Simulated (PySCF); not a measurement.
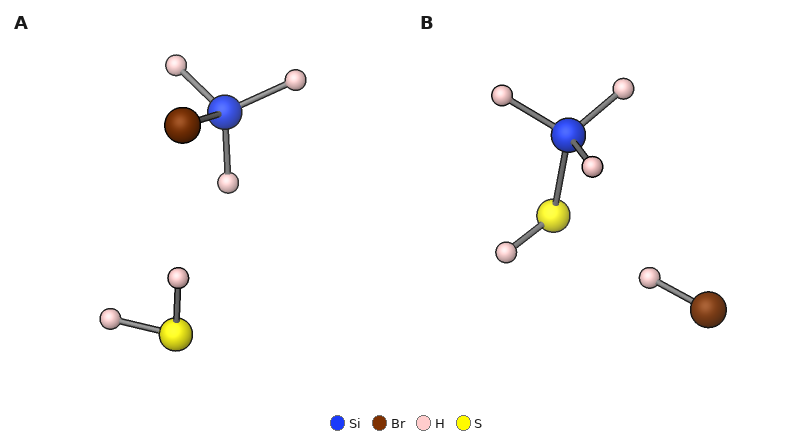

2 stationary structures of one formula. Geometries: PBE0-D4/def2-TZVP. Electronic energies: PBE0-D4/def2-TZVP (PySCF 2.14.0), without zero-point energy. Each is one conformer, not always the lowest.

Which structure is the most stable?

Answer. A is lowest (C1); B lies 5.7 kcal/mol above it (C1).

Give E(B) − E(A) in kcal/mol at these levels too: RHF-CCSD(T) (frozen core)/def2-TZVPP; PBE0-D4/def2-SVP; RHF-MP2 (frozen core)/def2-QZVPP; RHF/STO-3G; CCSD(T)/CBS (MP2 limit from def2-TZVPP and def2-QZVPP plus CCSD(T) − MP2); PBE-D4/def2-SVP; B3LYP-D4/def2-TZVPP; B3LYP-D4/6-31G.

```csv
level,E(B) − E(A) (kcal/mol)
RHF-CCSD(T) (frozen core)/def2-TZVPP,+6.9
PBE0-D4/def2-SVP,+4.5
RHF-MP2 (frozen core)/def2-QZVPP,+6.9
RHF/STO-3G,+13.0
CCSD(T)/CBS (MP2 limit from def2-TZVPP and def2-QZVPP plus CCSD(T) − MP2),+7.3
PBE-D4/def2-SVP,+3.5
B3LYP-D4/def2-TZVPP,+6.2
B3LYP-D4/6-31G,+2.8
```

Time and hardware: 16 of the runs behind this (PySCF; inputs of 8 atoms) needed 1.7 s to 11 min of wall time each (median 10 s), on 4 threads of Intel Xeon at 2.5 GHz. The hosts were shared with other jobs, which can slow a run.
